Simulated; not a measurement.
# Scatterers in a linear C chain

Aim: how strongly do single defects scatter electrons in this chain?

Calculated with an electronic-structure code; DFT PBE, plane waves, PAW; relaxation of a chain's period, in the first sound run; inputs show where later runs differ.

### 1. The starting structure

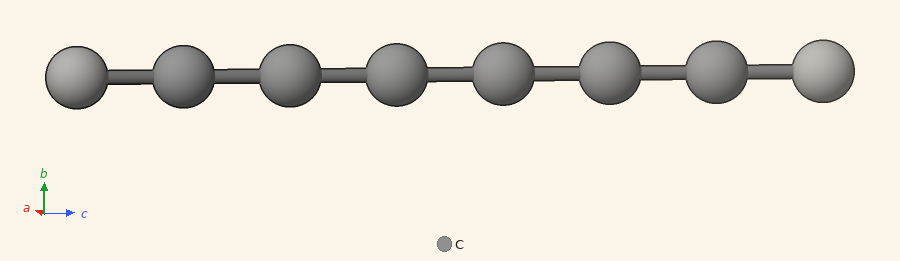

The starting structure, seen from the side, with the c axis across the page (carbon grey). 1×1×5 cells are drawn. Some periodic images of atoms are drawn too.

The cell holds 1 atom: 1 C. Its edges and angles: a = 7.500 Å, b = 7.500 Å, c = 1.414 Å, α = 90.0°, β = 90.0°, γ = 90.0°. Vacuum lies along a and b. The structure's axis is c.

### 2. Relaxation of atoms and period

Band widths follow the bond lengths, so the chain is relaxed first. The atoms and the third cell vector are free; the box across stays fixed as vacuum. Moments are seeded so that a magnetic state can form if it lies lower. A Fermi-Dirac smearing is set since the result may be a metal. The pressure printed is a third of the stress's trace over the whole box, vacuum included; only the stress along the axis is relaxed.

input.yaml

```yaml
crystal:
  lattice:
    - [7.5, 0.0, 0.0]
    - [0.0, 7.5, 0.0]
    - [0.0, 0.0, 1.4136]
  atoms:
    - { symbol: C, position: [0.5, 0.5, 0.0], spin: 0.3 }
magnetization:
  spin_polarized: true
kpoints:
  mp_grid: { grid: [1, 1, 57] }
scf:
  occupations: { method: fermi_dirac, width: 0.05 }
hamiltonian:
  xc: pbe
relax:
  cell: { fix: [a, b, alpha, beta, gamma] }
  max_steps: 60
```

Command:

```
dft run input.yaml --threads 4 --pin off --max-ram 8192MiB --backend cpu --events-out ev --progress --plain --runs-dir out
```

Numbers of over 12 decimals in the logs are rounded to 6 here.

Log:

```text
Engine: dft, aarch64-unknown-linux-gnu
Pseudopotentials: kind: paw
Pseudopotential: C, paw, valence charge 4, recommended cutoff 420 eV (normal), C.paw
Functional definition: PBE
  parameter kappa = 0.804
  parameter beta = 0.066725
  exchange = pbe_x(kappa = kappa, mu = beta*pi^2/3)
  correlation = pbe_c(beta = beta)
Crystal: 1 atoms, lattice volume = 79.515 Å³
Basis set: ecut = 420 eV, 1581 PW (Γ), exchange–correlation on 108×108×20 points (8 copies of the dense FFT grid, shifted against one another)
Bands: 7, of which v1, the nominal top of the filled ones, is band 2 counted from 1 (1 counted from 0)
Symmetry: 16 space group operations
Space group: P4/mmm (ITA 123), of the structure as read, at distance tolerance 4.3e-5 Å
Magnetic group: BNS 123.339 (UNI 999), of the structure as read, at distance tolerance 4.3e-5 Å
k-points: 29 of 57
Non-local potential: C, projectors of the file, l = 0: 2, l = 1: 2, l = 2: 1
PAW form: soft (Blöchl's): semilocal exchange-correlation on the pseudo side does not see the compensation charge
PAW one-centre angular grid: C, 110 points (default); XC on 64 Gauss nodes
Initial density: superposition of atomic densities (neutral atoms: chi_scale 0, normalization atom)
Starting moments: Σ|m| = 0.3 μB on 1 of 1 site
Initial wavefunctions: pseudopotential atomic-orbital guess
Functional: x = pbe(κ = 0.804, μ = 0.219515), c = pbe(β = 0.066725)
SCF iter   1: F=—  HF=-249.711465 eV  |F-HF|=—  |Δ(HF+E_count)|=         —  Δρ=2.01e-2 (↑1.34e-2 ↓2.01e-2)  dr2=7.48e-1  dr2_m=2.95e-2  M=0.041 μB ∫|m|=0.043 μB  β_m=0.30  ethr=3.10e-3  ⟨swp⟩=6.2  Hψ=3228  notcnv=0
preconditioner: auto → none  [insulator: Δε(μ)=0.434 eV  Ē_g=16.226 eV  σ=0.050 eV  W_gap=0.55  n_scr=8 (ndim 8)  ℏωp=7.2 eV  f_vac=0.680  D(μ)=0.41/eV (n_scr^D=4)  ε∞_Penn≈1.2]
SCF iter   2: F=—  HF=-249.503551 eV  |F-HF|=—  |Δ(HF+E_count)|=   2.08e-1  Δρ=1.22e-2 (↑8.33e-3 ↓1.22e-2)  dr2=2.18e-1  dr2_m=1.57e-2  M=0.036 μB ∫|m|=0.037 μB  β_m=0.30  ethr=3.10e-3  ⟨swp⟩=2.9  Hψ=1193  notcnv=0  defer=30
SCF iter   3: F=—  HF=-249.434977 eV  |F-HF|=—  |Δ(HF+E_count)|=   6.86e-2  Δρ=4.55e-3 (↑4.55e-3 ↓3.76e-3)  dr2=8.30e-3  dr2_m=7.98e-3  M=0.034 μB ∫|m|=0.035 μB  β_m=0.30  ethr=3.10e-3  ⟨swp⟩=2.1  Hψ=727  notcnv=0  defer=30
SCF iter   4: F=—  HF=-249.438199 eV  |F-HF|=—  |Δ(HF+E_count)|=   3.22e-3  Δρ=2.61e-3 (↑2.15e-3 ↓2.61e-3)  dr2=5.02e-4  dr2_m=4.05e-3  M=0.032 μB ∫|m|=0.033 μB  β_m=0.30  ethr=2.07e-4  ⟨swp⟩=2.7  Hψ=694  notcnv=0  defer=43
SCF iter   5: F=—  HF=-249.439758 eV  |F-HF|=—  |Δ(HF+E_count)|=   1.56e-3  Δρ=1.74e-3 (↑1.74e-3 ↓1.72e-3)  dr2=5.59e-6  dr2_m=2.18e-3  M=0.030 μB ∫|m|=0.030 μB  β_m=0.30  ethr=1.26e-5  ⟨swp⟩=2.6  Hψ=577  notcnv=0  defer=43
SCF iter   6: F=—  HF=-249.440697 eV  |F-HF|=—  |Δ(HF+E_count)|=   9.39e-4  Δρ=1.31e-3 (↑1.29e-3 ↓1.31e-3)  dr2=6.82e-7  dr2_m=1.23e-3  M=0.027 μB ∫|m|=0.027 μB  β_m=0.30  ethr=1.40e-7  ⟨swp⟩=2.2  Hψ=710  notcnv=0  defer=42
SCF iter   7: F=—  HF=-249.441223 eV  |F-HF|=—  |Δ(HF+E_count)|=   5.27e-4  Δρ=9.98e-4 (↑9.98e-4 ↓9.97e-4)  dr2=1.62e-9  dr2_m=7.25e-4  M=0.023 μB ∫|m|=0.023 μB  β_m=0.30  ethr=1.70e-8  ⟨swp⟩=2.2  Hψ=511  notcnv=0  defer=42
Mixer restart at iter 7: flushing history
spin-set hold released at iteration 7 (site moments contracting): the magnetisation degrees of freedom join the quasi-Newton model from the next iteration; the mixer history was flushed
SCF iter   8: F=—  HF=-249.441537 eV  |F-HF|=—  |Δ(HF+E_count)|=   3.14e-4  Δρ=7.80e-4 (↑7.80e-4 ↓7.80e-4)  dr2=9.77e-10  dr2_m=4.44e-4  M=0.020 μB ∫|m|=0.020 μB  β_m=0.60  ethr=4.06e-11  ⟨swp⟩=3.6  Hψ=679  notcnv=0  defer=42
SCF iter   9: F=—  HF=-249.442087 eV  |F-HF|=—  |Δ(HF+E_count)|=   5.49e-4  Δρ=1.73e-4 (↑1.73e-4 ↓1.73e-4)  dr2=1.52e-10  dr2_m=2.18e-5  M=0.006 μB ∫|m|=0.006 μB  β_m=0.82  ethr=2.44e-11  ⟨swp⟩=4.2  Hψ=749  notcnv=0  defer=42
SCF iter  10: F=—  HF=-249.442121 eV  |F-HF|=—  |Δ(HF+E_count)|=   3.42e-5  Δρ=3.46e-5 (↑3.45e-5 ↓3.46e-5)  dr2=1.79e-10  dr2_m=8.69e-7  M=0.001 μB ∫|m|=0.001 μB  β_m=0.91  ethr=3.80e-12  ⟨swp⟩=4.6  Hψ=781  notcnv=0  defer=42
SCF iter  11: F=—  HF=-249.442122 eV  |F-HF|=—  |Δ(HF+E_count)|=   1.49e-6  Δρ=3.13e-6 (↑3.13e-6 ↓2.80e-6)  dr2=1.87e-10  dr2_m=6.39e-9  M=-0.000 μB ∫|m|=0.000 μB  β_m=0.96  ethr=3.80e-12  ⟨swp⟩=4.6  Hψ=972  notcnv=0
SCF iter  12: F=—  HF=-249.442122 eV  |F-HF|=—  |Δ(HF+E_count)|=   8.73e-9  Δρ=4.54e-7 (↑4.54e-7 ↓2.68e-7)  dr2=1.49e-10  dr2_m=7.64e-11  M=0.000 μB ∫|m|=0.000 μB  β_m=0.79  ethr=3.80e-12  ⟨swp⟩=3.0  Hψ=799  notcnv=0
SCF iter  13: F=—  HF=-249.442122 eV  |F-HF|=—  |Δ(HF+E_count)|=  5.48e-11  Δρ=1.67e-7 (↑1.63e-7 ↓1.67e-7)  dr2=2.23e-14  dr2_m=1.99e-11  M=0.000 μB ∫|m|=0.000 μB  β_m=0.82  ethr=3.72e-12  ⟨swp⟩=2.0  Hψ=681  notcnv=0
SCF iter  14: F=-249.442122 eV  HF=-249.442122 eV  |F-HF|=1.14e-13  |Δ(HF+E_count)|=  4.10e-11  Δρ=1.78e-8 (↑1.78e-8 ↓1.70e-8)  dr2=6.87e-15  dr2_m=2.18e-13  M=0.000 μB ∫|m|=0.000 μB  ethr=1.00e-12  ⟨swp⟩=2.0  Hψ=677  notcnv=0
WARN: the starting moments were not kept: the SCF closed with an absolute magnetisation of 7.0e-7 μB, where they sum to 0.3 μB in size (1 site). That is at most 0.1 of that sum. Measured as dr2_m measures the in/out step, that magnetisation stands 2.4e-13 eV from none, at or under the dr2_threshold of 1.0e-7 eV: it is no larger than a step whose dr2_m would equal this threshold. The system may hold no moment; this SC [...]
SCF 1 converged in 14 iterations: F = -249.442122 eV  dr2 = 6.87e-15
  greatest PAW one-centre occupation: 0.628 electrons in one spin orbital (limit 2), on the C atom at site 0 (counted from 0), in its partial waves of l = 0
relax step   1: F+E_penalty+E_count = -249.44212248 eV  Δ(F+E_penalty+E_count) = +0.000e0 eV  max|allowed force component| = 0.000e0 eV/Å  Δτ_max = 0.0000 Å  P = -6.616 GPa  Ω = 79.515 Å³  fix = [a, b, alpha, beta, gamma]  reactions: a +0.018, b +0.018 GPa  (14 SCF iters, dr2 threshold 1.00e-7 eV, accepted)
Crystal: 1 atoms, lattice volume = 75.639 Å³
Basis set: ecut = 420 eV, 1501 PW (Γ), exchange–correlation on 108×108×20 points (8 copies of the dense FFT grid, shifted against one another)
Initial density: handed on by an earlier stage of this run
Starting moments: Σ|m| = 0.3 μB on 1 of 1 site; this step starts from the density that it was given
Initial wavefunctions: those handed on with the density
iter 1 solved again at ethr=1.73e-3 eV; its pass at ethr=3.10e-3 eV (dr2=6.93e-2 eV) is discarded
[...]
SCF iter   6: F=-249.958714 eV  HF=-249.958714 eV  |F-HF|=1.22e-8  |Δ(HF+E_count)|=   4.55e-7  Δρ=4.52e-6 (↑4.50e-6 ↓4.52e-6)  dr2=1.76e-9  dr2_m=1.19e-8  M=0.000 μB ∫|m|=0.000 μB  β_m=0.96  ethr=2.14e-10  ⟨swp⟩=4.3  Hψ=956  notcnv=0
iter 7 did not close the SCF: its close was put off for a magnetic moment that had not settled (scf_convergence_deferred on its scf_iter line)
SCF iter   7: F=-249.958714 eV  HF=-249.958714 eV  |F-HF|=1.73e-11  |Δ(HF+E_count)|=   2.41e-8  Δρ=3.48e-7 (↑3.48e-7 ↓3.05e-7)  dr2=7.00e-11  dr2_m=3.65e-11  M=0.000 μB ∫|m|=0.000 μB  β_m=0.93  ethr=4.40e-11  ⟨swp⟩=1.5  Hψ=1160  notcnv=0
SCF iter   8: F=-249.958714 eV  HF=-249.958714 eV  |F-HF|=5.12e-13  |Δ(HF+E_count)|=  5.72e-11  Δρ=3.46e-8 (↑3.46e-8 ↓2.84e-8)  dr2=3.75e-13  dr2_m=4.71e-13  M=0.000 μB ∫|m|=0.000 μB  ethr=1.75e-12  ⟨swp⟩=1.0  Hψ=1104  notcnv=0
the starting moments were not kept: the SCF closed with an absolute magnetisation of 4.9e-7 μB, where they sum to 0.3 μB in size (1 site). That is at most 0.1 of that sum. Measured as dr2_m measures the in/out step, that magnetisation stands 1.4e-13 eV from none, at or under the dr2_threshold of 1.0e-7 eV: it is no larger than a step whose dr2_m would equal this threshold.
SCF 3 converged in 8 iterations: F = -249.958714 eV  dr2 = 3.75e-13
  greatest PAW one-centre occupation: 0.697 electrons in one spin orbital (limit 2), on the C atom at site 0 (counted from 0), in its partial waves of l = 0
relax step   3: F+E_penalty+E_count = -249.95871386 eV  Δ(F+E_penalty+E_count) = -1.302e-1 eV  max|allowed force component| = 0.000e0 eV/Å  Δτ_max = 0.0000 Å  P = +0.530 GPa  Ω = 71.762 Å³  energy of the carried Pulay correction = +2.330e-3 eV  fix = [a, b, alpha, beta, gamma]  reactions: a +0.033, b +0.033 GPa  (8 SCF iters, dr2 threshold 1.00e-7 eV, accepted)
[...]
relax step   4: F+E_penalty+E_count = -249.96041454 eV  Δ(F+E_penalty+E_count) = -1.701e-3 eV  max|allowed force component| = 0.000e0 eV/Å  Δτ_max = 0.0000 Å  P = +0.009 GPa  Ω = 72.160 Å³  energy of the carried Pulay correction = +2.201e-3 eV  fix = [a, b, alpha, beta, gamma]  reactions: a +0.033, b +0.033 GPa  (7 SCF iters, dr2 threshold 1.00e-7 eV, accepted)
[...]
relax step   5: F+E_penalty+E_count = -249.95914738 eV  Δ(F+E_penalty+E_count) = +1.267e-3 eV  max|allowed force component| = 0.000e0 eV/Å  Δτ_max = 0.0000 Å  P = -0.015 GPa  Ω = 72.160 Å³  fix = [a, b, alpha, beta, gamma]  reactions: a +0.013, b +0.013 GPa  stress off target by 7.21e-2 GPa on what of the cell is left free  SCF on the basis re-selected at this cell (its energy is not comparable with the rows above)  (5 SCF iters)
[...]
relax step   6: F+E_penalty+E_count = -249.95915804 eV  Δ(F+E_penalty+E_count) = -1.065e-5 eV  max|allowed force component| = 0.000e0 eV/Å  Δτ_max = 0.0000 Å  P = +0.008 GPa  Ω = 72.141 Å³  energy of the carried Pulay correction = +6.447e-6 eV  fix = [a, b, alpha, beta, gamma]  reactions: a +0.013, b +0.013 GPa  (6 SCF iters, dr2 threshold 1.30e-8 eV, accepted)
iter 1 solved again at ethr=7.34e-8 eV; its pass at ethr=3.10e-3 eV (dr2=2.94e-6 eV) is discarded
SCF iter   1: F=—  HF=-249.959146 eV  |F-HF|=—  |Δ(HF+E_count)|=         —  Δρ=7.31e-7 (↑7.31e-7 ↓7.31e-7)  dr2=1.34e-10  dr2_m=2.74e-13  M=0.000 μB ∫|m|=0.000 μB  β_m=0.30  ethr=7.34e-8  ⟨swp⟩=3.3  Hψ=4434  notcnv=0
eigensolver tolerance schedule: the retry pair's looser diagonalisation over-reported the residual by 21861.63 of it (diagonalisation noise at 1.07 of the residual, at the tolerance the schedule requests for it); recorded, not acted on — ethr = c·dr2/N_el stays at c = 1.0e-1
preconditioner: auto → none  [insulator: Δε(μ)=0.742 eV  Ē_g=19.161 eV  σ=0.050 eV  W_gap=0.75  n_scr=12 (ndim 8)  ℏωp=8.7 eV  f_vac=0.734  D(μ)=0.53/eV (n_scr^D=4)  ε∞_Penn≈1.2]
SCF iter   2: F=—  HF=-249.959146 eV  |F-HF|=—  |Δ(HF+E_count)|=   2.72e-8  Δρ=4.96e-7 (↑4.95e-7 ↓4.96e-7)  dr2=6.30e-11  dr2_m=9.57e-14  M=0.000 μB ∫|m|=0.000 μB  β_m=0.58  ethr=3.36e-12  ⟨swp⟩=3.1  Hψ=625  notcnv=0
SCF iter   3: F=—  HF=-249.959146 eV  |F-HF|=—  |Δ(HF+E_count)|=  2.38e-10  Δρ=1.14e-7 (↑1.07e-7 ↓1.14e-7)  dr2=1.54e-11  dr2_m=5.39e-14  M=0.000 μB ∫|m|=0.000 μB  β_m=0.49  ethr=1.58e-12  ⟨swp⟩=2.3  Hψ=522  notcnv=0
SCF iter   4: F=-249.959146 eV  HF=-249.959146 eV  |F-HF|=1.82e-12  |Δ(HF+E_count)|=  3.33e-12  Δρ=4.51e-8 (↑3.69e-8 ↓4.51e-8)  dr2=3.86e-12  dr2_m=3.41e-14  M=0.000 μB ∫|m|=0.000 μB  ethr=1.00e-12  ⟨swp⟩=4.8  Hψ=1007  notcnv=0
the starting moments were not kept: the SCF closed with an absolute magnetisation of 1.8e-7 μB, where they sum to 0.3 μB in size (1 site). That is at most 0.1 of that sum. Measured as dr2_m measures the in/out step, that magnetisation stands 2.2e-14 eV from none, at or under the dr2_threshold of 1.0e-11 eV: it is no larger than a step whose dr2_m would equal this threshold.
SCF 7 converged in 4 iterations: F = -249.959146 eV  dr2 = 3.86e-12
relax step   7: F+E_penalty+E_count = -249.95914607 eV  Δ(F+E_penalty+E_count) = +1.196e-5 eV  max|allowed force component| = 0.000e0 eV/Å  Δτ_max = 0.0000 Å  P = +0.008 GPa  Ω = 72.141 Å³  fix = [a, b, alpha, beta, gamma]  reactions: a +0.013, b +0.013 GPa  stress off target by 1.21e-3 GPa on what of the cell is left free  SCF on the basis re-selected at this cell (its energy is not comparable with the rows above)  (4 SCF iters)
basis re-selected at this cell: Δ(F+E_penalty+E_count) = +1.196e-5 eV, ΔP = +0.000 GPa vs the last step (what re-selecting the basis moved, of the pressure what is left beyond the Pulay correction that the steps carried, after the strain that the cell walked since its last selection, with what the two solves' SCF thresholds leave and, on support functions, any second-order correction that the steps lacked; it is no measure of the basis error at this ecutwfc). This SCF's stress stands 1.21e-3 GPa from its target on what of the cell is left free (relax.cell.stress_tol is 5.00e-2 GPa) and its largest allowed force component is 0.00e0 eV/Å (relax.f_tol is 1.00e-2 eV/Å): [rest of the remark cut]
SCF converged after 4 iterations
Magnetization: 0.0000 μB (2.0000 up, 2.0000 down)
Absolute magnetization: 0.0000 μB (∫|ρ↑−ρ↓|, with the PAW one-centre terms)
Spin contamination: 0.0000 ħ² per cell (⟨S²⟩ above its minimum at these occupations)
Per-site moments (μB) at R_I (Å): [(6.321165474888179e-8, 0.529038)]
Free energy (F): -249.959146 eV
Harris-Foulkes:  -249.959146 eV  (|F-HF|=1.82e-12)
Internal energy: -249.955200 eV  (E = F + TS)
E sigma→0 (E₀):  -249.957173 eV
Entropy (-TS):   -0.003946 eV (-3.946 meV/atom)
Fermi energy:    -3.929300 eV
--- Per-component energies (eV) ---
  E_band       = -48.247190
  E_kinetic    = 88.451185
  E_local      = -462.316646  (includes V_loc(G=0)·N_el)
  E_nonlocal   = 27.911891
  E_hartree    = 181.071619
  E_xc         = -46.660843
  E_vxc        = -57.552397  (∫ρ·V_xc dr)
  E_paw        = -99.421736  (= ΣΔE_a)
  E_vpaw       = -6.884434  (= ΣTr[D̂ρ^β])
  E_aug_tail   = 0.000008  (compensation charges beyond the density's cutoff)
  E_ewald      = 61.009323
  E_smearing   = -0.003946  (= −TS)
  E_closure    = 0.000000  (closes the sum)
  Σ components = -249.959146   (vs F -249.959146, Δ=0.00e0)
--- Forces (eV/Å), atoms counted from 1 ---
  atom   1  C      0.00000000    -0.00000000     0.00000000
  max |Σ_I F_I| component: 1.10e-29 eV/Å
--- Stress (GPa, compression-positive) ---
        0.013066       0.000000       0.000000
        0.000000       0.013066       0.000000
        0.000000       0.000000      -0.001206
  P = ⅓ Tr σ = 0.0083 GPa (0.083 kbar)
--- Relaxed structure (5 steps of the walk, 5 accepted, 2 SCFs on fresh bases) ---
  F+E_penalty+E_count = -249.95914607 eV   max|allowed force component| = 0.000e0 eV/Å   (the final SCF, on the basis selected at the relaxed cell)
  cell:  # Å, volume = 72.1415 Å³
    - [7.5, 0.0, 0.0]
    - [0.0, 7.5, 0.0]
    - [0.0, 0.0, 1.282516]
  atoms:
    - { symbol: C, position: [0.5, 0.5, 0.0] }
```

Elapsed: 4.7 s, on 4 threads of Arm Neoverse V2, shared host; peak memory 0.3 GiB.

Step by step:

```
step  energy less that of the first step (eV)  largest force component (eV/Å)  pressure (GPa)  volume (Å³)
   1                                   0.0000                          0.0000           -6.62        79.52
   2                                  -0.3864                          0.0000           -3.76        75.64
   3                                  -0.5166                          0.0000            0.53        71.76
   4                                  -0.5183                          0.0000            0.01        72.16
  5*                                  -0.5170                          0.0000           -0.02        72.16
   6                                  -0.5170                          0.0000            0.01        72.14
  7*                                  -0.5170                          0.0000            0.01        72.14
```

Relaxation steps marked * repeat the geometry before them on a plane-wave basis chosen anew for their cell, so energy and pressure can jump there.

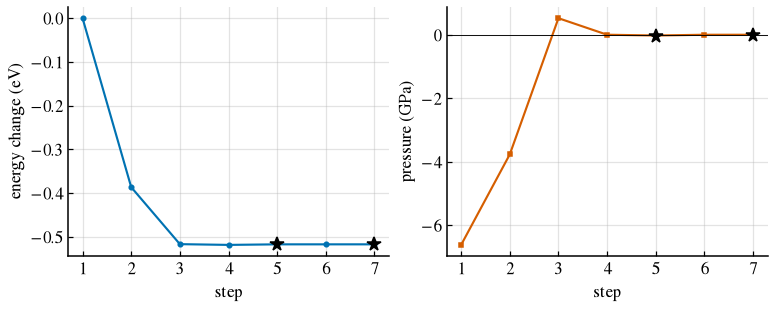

Energy and pressure along the relaxation. Stars mark steps on a basis chosen anew.

```
cell as run  before  after  change
      c (Å)   1.414  1.283  -9.3 %
```

The relaxed structure:

```cif
data_structure
_symmetry_space_group_name_H-M 'P 1'
_symmetry_Int_Tables_number 1
_cell_length_a 7.5000
_cell_length_b 7.5000
_cell_length_c 1.2825
_cell_angle_alpha 90.000
_cell_angle_beta 90.000
_cell_angle_gamma 90.000
_cell_volume 72.14
loop_
_atom_site_label
_atom_site_type_symbol
_atom_site_fract_x
_atom_site_fract_y
_atom_site_fract_z
_atom_site_occupancy
C1 C 0.50000 0.50000 0.00000 1
```

Numbers from this step:

```
energy at zero smearing    : -249.9572 eV
cell length along the wire : 1.283 Å
```

The cell's length comes to 1.283 Å with no moment.

[end of part 1 of 5]

[Logs are printed without paths, hosts, clocks, repeated set-up lines and the standing remarks that a program may print on its own settings, such as how far it seeks lower states.]

[Hosts, paths, dates, database ids (printed as entryN), source tags and the programs' standing remarks are cut or masked in the printed files.]
